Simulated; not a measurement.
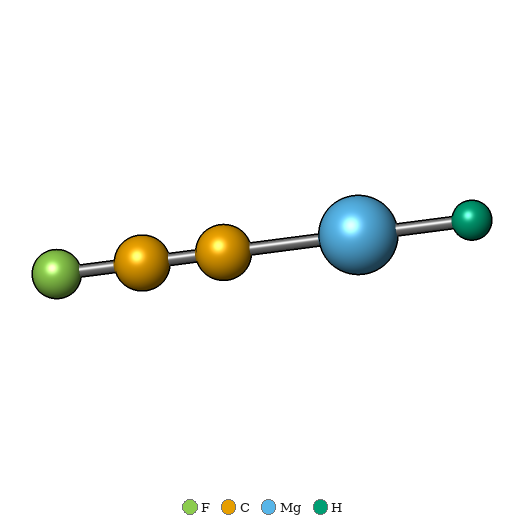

Ball-and-stick drawing of a structure.

The computed structure is the end point of a PBE0-D4/def2-TZVP optimisation. No frequency run is at hand to confirm it as a minimum.

Identify the structure.

It has 5 atoms: 2 carbon, 1 hydrogen, 1 fluorine and 1 magnesium (C2HFMg). The point group is C∞v. All atoms lie on one line. Coordination: 2 C linear; 1 Mg linear.

More results for the same structure follow; atom numbers are the same in all pictures, views and colours differ.

Electronic properties

No frequency run is at hand to confirm it as a minimum. Level of theory: RKS PBE0-D4/def2-TZVPP.

What is the LUMO energy (Kohn–Sham orbital)?

Answer. −0.57 eV.

What is the HOMO energy (Kohn–Sham orbital)?

Answer. −7.57 eV.

Charges

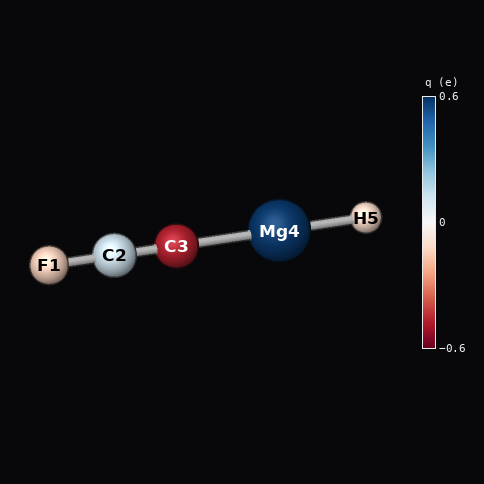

Atoms are coloured by their Mulliken charges. No frequency run is at hand to confirm it as a minimum. Method: RKS PBE0-D4/def2-TZVP.

Which atom carries the highest charge (most positive or least negative)?

Answer. Mg4 (0.57 e).

And the lowest?

Answer. C3 (−0.46 e).

Give the Mulliken charges atom by atom.

| atom | value (e) |
| --- | --- |
| F1 | −0.13 |
| C2 | 0.12 |
| C3 | −0.46 |
| Mg4 | 0.57 |
| H5 | −0.11 |

Dipole moment

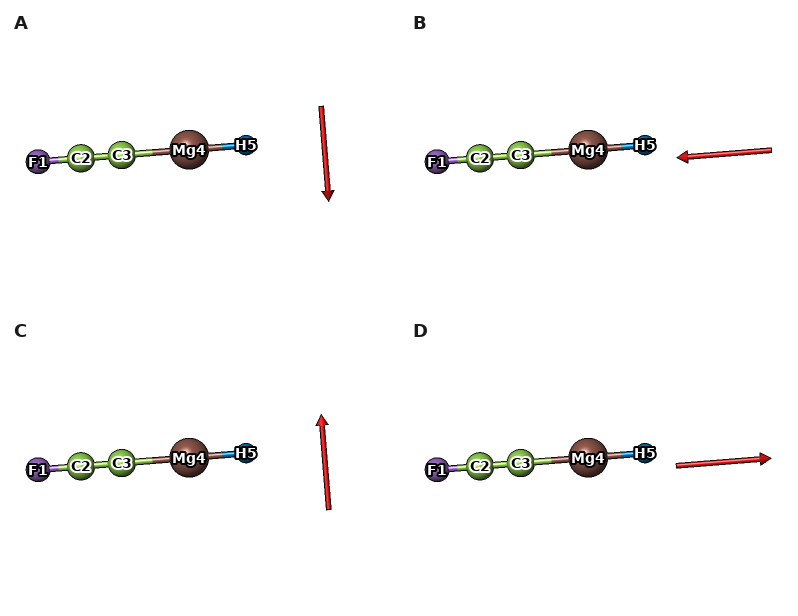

The same molecule four times, each with an arrow. No frequency run is at hand to confirm it as a minimum. Level of theory: RKS PBE0-D4/def2-TZVP.

Which arrow points along the dipole moment, from the negative to the positive end?

Answer. D. The dipole moment is 0.40 D; it points from the side of F1 to the side of H5 (the outermost atoms at the two ends).

Mulliken values depend strongly on the basis set and can even reverse the polarity of a bond.

Wall-clock times with 5 atoms in the input: PBE0-D4/def2-TZVPP, 1.6 s; PBE0-D4/def2-TZVP, 15 s. They ran on 2 threads of Arm Neoverse V1. Launch command: `dft run in.yaml --threads 2 --pin off --events-out ev --progress --plain --max-ram 4352MiB`. Each time covers all that its run computed. The hosts were shared with other jobs. The program was a development build.
